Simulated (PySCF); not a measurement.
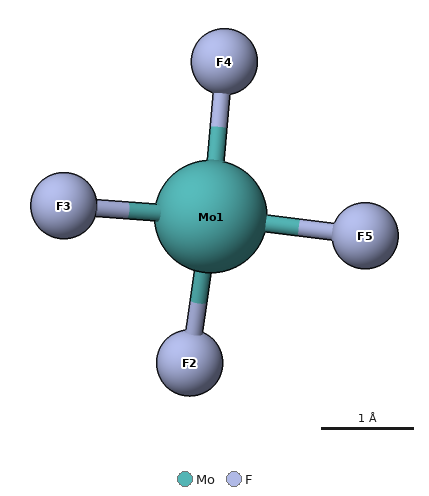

Figure 1. The input geometry (ball-and-stick view, seen on its broad side; atoms are numbered from 1 in the order of the input). Sticks mark near contacts. Bond lengths as drawn: F–Mo 1.70 Å.

**Run report: MoF4 (charge +1), geometry relaxation**

System: MoF4, charge +1, multiplicity 2.
Method: BP86-D3(BJ)/def2-SVP geometry optimisation, gas phase (PySCF 2.14.0).

The program's output:
```
step   0  E = -467.11439952  max force = 0.097623
step   1  E = -467.15661199  max force = 0.013418
step   2  E = -467.16618070  max force = 0.011543
step   3  E = -467.17672048  max force = 0.011868
step   4  E = -467.17856346  max force = 0.010979
step   5  E = -467.17964483  max force = 0.016583
step   6  E = -467.18216776  max force = 0.013575
step   7  E = -467.18241587  max force = 0.008800
step   8  E = -467.18306855  max force = 0.006258
step   9  E = -467.18343261  max force = 0.005619
step  10  E = -467.18373235  max force = 0.001893
step  11  E = -467.18380893  max force = 0.000824
step  12  E = -467.18384902  max force = 0.001008
step  13  E = -467.18387286  max force = 0.000846
step  14  E = -467.18388027  max force = 0.000301
optimisation converged
```

Trajectory as extended XYZ (Å, eV, eV/Å), 15 frames, from step=0 to step=14:
```
5
Properties=species:S:1:pos:R:3:forces:R:3 step=0 energy=-12710.83024
Mo    0.0078    0.0038   -0.0170   -0.0041   0.0049  -0.0056
F     0.5871   -0.5688    1.4737    1.4725  -1.0562   5.0200
F     1.5439    0.5583   -0.4846    4.8403   0.9888  -1.9811
F    -0.7823    1.0856   -1.0618   -2.6121   3.8863  -2.5156
F    -1.3190   -1.0567    0.0076   -3.6966  -3.8238  -0.5176
5
Properties=species:S:1:pos:R:3:forces:R:3 step=1 energy=-12711.97890
Mo    0.0104    0.0036   -0.0154    0.0238   0.0010   0.0206
F     0.5889   -0.5464    1.5854   -0.1354   0.4579   0.6033
F     1.6311    0.5343   -0.5543    0.3927  -0.4606  -0.4954
F    -0.8373    1.1800   -1.0603   -0.3221   0.6900   0.3260
F    -1.3555   -1.1493   -0.0376    0.0410  -0.6882  -0.4545
5
Properties=species:S:1:pos:R:3:forces:R:3 step=2 energy=-12712.23928
Mo    0.0272    0.0037   -0.0075   -0.1410  -0.0067  -0.0723
F     0.5203   -0.4869    1.6492   -0.1112   0.5935   0.1006
F     1.6381    0.4749   -0.6493    0.0117  -0.5733  -0.1572
F    -0.8493    1.2352   -0.9773   -0.1181   0.3002   0.5492
F    -1.2987   -1.2048   -0.0973    0.3587  -0.3137  -0.4202
5
Properties=species:S:1:pos:R:3:forces:R:3 step=3 energy=-12712.52608
Mo    0.0521    0.0034    0.0035   -0.5680   0.0091  -0.2748
F     0.4604   -0.3582    1.7174   -0.0878   0.3814  -0.1846
F     1.6526    0.3512   -0.7415   -0.2364  -0.4075   0.0388
F    -0.9055    1.2778   -0.8378    0.2818   0.0373   0.5321
F    -1.2220   -1.2520   -0.2237    0.6103  -0.0204  -0.1115
5
Properties=species:S:1:pos:R:3:forces:R:3 step=4 energy=-12712.57623
Mo    0.0286    0.0048   -0.0072   -0.5646   0.0248  -0.2416
F     0.5399   -0.1482    1.7065   -0.3660  -0.0058   0.0400
F     1.6866    0.1325   -0.6805   -0.1775   0.0150  -0.3176
F    -1.0277    1.2933   -0.6941    0.5644   0.1811   0.2722
F    -1.1898   -1.2602   -0.4068    0.5437  -0.2150   0.2470
5
Properties=species:S:1:pos:R:3:forces:R:3 step=5 energy=-12712.60566
Mo    0.0806    0.0048    0.0186    0.4524   0.0414   0.2366
F     0.3133   -0.1321    1.8170    0.0796  -0.0634  -0.8527
F     1.6258    0.1098   -0.9332   -0.5891   0.1197   0.5888
F    -0.9567    1.3459   -0.5475    0.1351   0.2485  -0.1224
F    -1.0355   -1.3098   -0.4416   -0.0781  -0.3462   0.1497
5
Properties=species:S:1:pos:R:3:forces:R:3 step=6 energy=-12712.67431
Mo    0.0587    0.0050    0.0078   -0.6980  -0.0277  -0.3274
F     0.4035   -0.1794    1.7596    0.0430   0.0031  -0.1172
F     1.6425    0.1630   -0.8225   -0.0642   0.0253   0.1034
F    -0.9644    1.3329   -0.6438    0.3470   0.0146   0.1563
F    -1.1125   -1.3029   -0.3877    0.3721  -0.0153   0.1849
5
Properties=species:S:1:pos:R:3:forces:R:3 step=7 energy=-12712.68106
Mo    0.0533    0.0046    0.0050   -0.4525  -0.0034  -0.2232
F     0.4068   -0.1936    1.7540    0.0244   0.0234  -0.1280
F     1.6410    0.1835   -0.8152   -0.0991  -0.0007   0.0974
F    -0.9630    1.3295   -0.6532    0.2547   0.1029   0.1253
F    -1.1119   -1.3061   -0.3780    0.2725  -0.1222   0.1285
5
Properties=species:S:1:pos:R:3:forces:R:3 step=8 energy=-12712.69882
Mo    0.0356    0.0037   -0.0044   -0.0315   0.0398  -0.0319
F     0.4105   -0.2269    1.7324    0.0347   0.0481   0.0192
F     1.6239    0.2472   -0.7988    0.0070  -0.0449   0.0071
F    -0.9645    1.3308   -0.6599   -0.0130   0.2788   0.0270
F    -1.0850   -1.3396   -0.3599    0.0028  -0.3218  -0.0215
5
Properties=species:S:1:pos:R:3:forces:R:3 step=9 energy=-12712.70873
Mo    0.0246    0.0038   -0.0099    0.0807   0.0286   0.0227
F     0.4094   -0.2357    1.7227    0.0468   0.0488   0.0467
F     1.6098    0.2778   -0.7989    0.0379  -0.0511  -0.0058
F    -0.9732    1.3412   -0.6443   -0.0946   0.2627  -0.0009
F    -1.0537   -1.3735   -0.3621   -0.0708  -0.2889  -0.0627
5
Properties=species:S:1:pos:R:3:forces:R:3 step=10 energy=-12712.71688
Mo    0.0146    0.0038   -0.0150    0.0018   0.0030   0.0011
F     0.4100   -0.2400    1.7152    0.0515   0.0417   0.0123
F     1.5931    0.3022   -0.8088    0.0343  -0.0423   0.0064
F    -0.9880    1.3599   -0.6125   -0.0562   0.0949   0.0219
F    -1.0163   -1.4138   -0.3732   -0.0314  -0.0973  -0.0416
5
Properties=species:S:1:pos:R:3:forces:R:3 step=11 energy=-12712.71897
Mo    0.0092    0.0037   -0.0177   -0.0424  -0.0114  -0.0229
F     0.4210   -0.2395    1.7094    0.0347   0.0327  -0.0143
F     1.5864    0.3072   -0.8136    0.0015  -0.0351   0.0126
F    -0.9988    1.3685   -0.5942   -0.0086   0.0008   0.0364
F    -1.0059   -1.4286   -0.3789    0.0147   0.0131  -0.0119
5
Properties=species:S:1:pos:R:3:forces:R:3 step=12 energy=-12712.72006
Mo    0.0059    0.0035   -0.0195   -0.0519  -0.0058  -0.0203
F     0.4354   -0.2357    1.7042    0.0188   0.0177  -0.0281
F     1.5812    0.3033   -0.8210   -0.0095  -0.0194   0.0081
F    -1.0081    1.3735   -0.5765    0.0192  -0.0401   0.0318
F    -1.0034   -1.4337   -0.3828    0.0234   0.0477   0.0085
5
Properties=species:S:1:pos:R:3:forces:R:3 step=13 energy=-12712.72071
Mo    0.0033    0.0033   -0.0209   -0.0239  -0.0098  -0.0143
F     0.4539   -0.2310    1.6978    0.0043   0.0006  -0.0151
F     1.5767    0.2951   -0.8290   -0.0154  -0.0041  -0.0028
F    -1.0155    1.3760   -0.5613    0.0177  -0.0303   0.0134
F    -1.0080   -1.4328   -0.3825    0.0173   0.0435   0.0189
5
Properties=species:S:1:pos:R:3:forces:R:3 step=14 energy=-12712.72091
Mo    0.0026    0.0029   -0.0215    0.0020   0.0022   0.0036
F     0.4657   -0.2285    1.6941   -0.0018  -0.0073  -0.0070
F     1.5734    0.2881   -0.8365   -0.0060   0.0055  -0.0130
F    -1.0176    1.3773   -0.5533    0.0086  -0.0113   0.0009
F    -1.0138   -1.4293   -0.3787   -0.0027   0.0109   0.0155
```

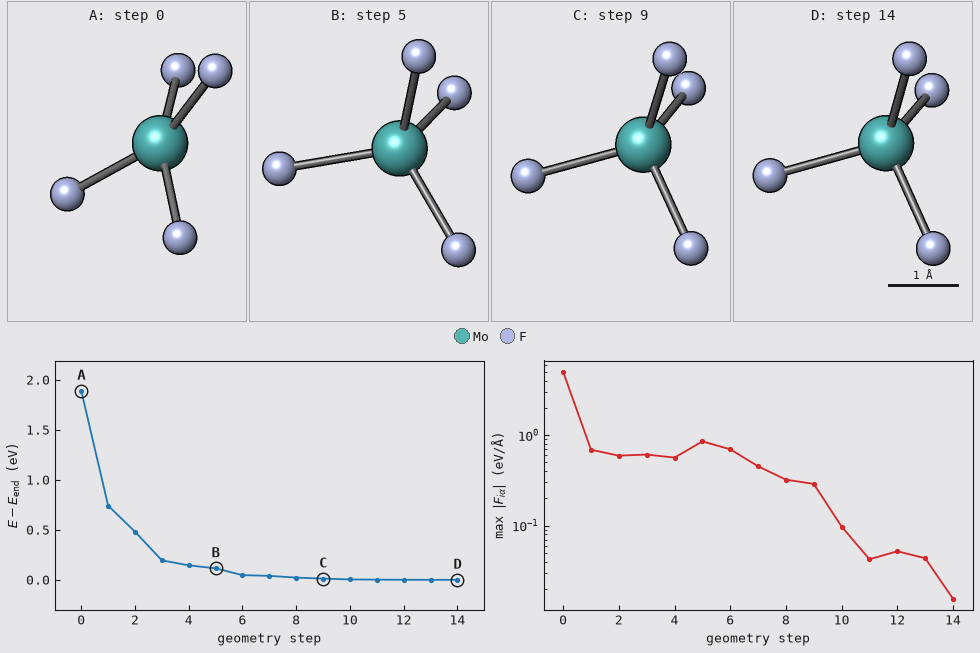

Figure 2. Frames of the relaxation (ball-and-stick view, seen at a tilt) above the curves, on which the letters mark them (steps are counted from 0).

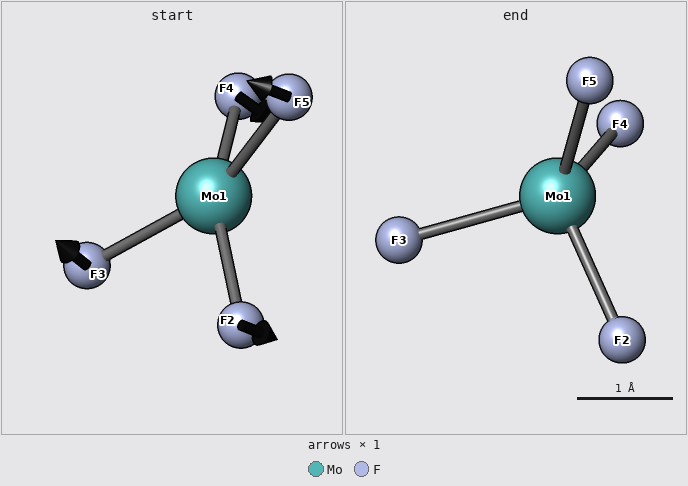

Figure 3. Before (left) and after (right) the relaxation, at one scale (ball-and-stick view, seen at a tilt). The black arrows give the displacements, at true length. Over 14 geometry steps the energy falls by 1.891 eV. The largest force component goes from 5 to 0.015 eV/Å. The largest moves after the best rigid fit, 0.52 Å, are those of F2, F3, F4 and F5. Mo stays in place. Among the contacts that change: Mo1–F2 1.699 → 1.792 Å. Among the angles that change: F2–Mo1–F4 155.9° → 122.0°, F2–Mo1–F5 92.5° → 103.5°, F2–Mo1–F3 92.5° → 103.3°. (Atoms are counted from 1 in the order of the input.)

The run was set up as follows.

The input:
```
{"job": {"xc": "BP86", "basis": "def2-SVP", "d3": "d3bj", "grid": 1, "kind": "geom"}, "charge": 1, "multiplicity": 2}
Mo     0.007829     0.003816    -0.017017
F      0.587104    -0.568825     1.473693
F      1.543863     0.558254    -0.484589
F     -0.782308     1.085640    -1.061769
F     -1.318955    -1.056696     0.007599
```

The first line tells a small driver script what to run in PySCF; the rest is the geometry in Å.

Command:
```bash
OMP_NUM_THREADS=1 python <driver script> task.json out
```

Summary:

```csv
quantity,value
outcome,converged
total energy,−467.183880 hartree
⟨S²⟩,0.752
point group,D2d
hardware,"1 CPU thread, shared host"
wall time,2.3 min
peak memory,0.37 GiB
```

Hardware: one thread of Intel Xeon Platinum 8259CL. The machine was shared with other jobs.
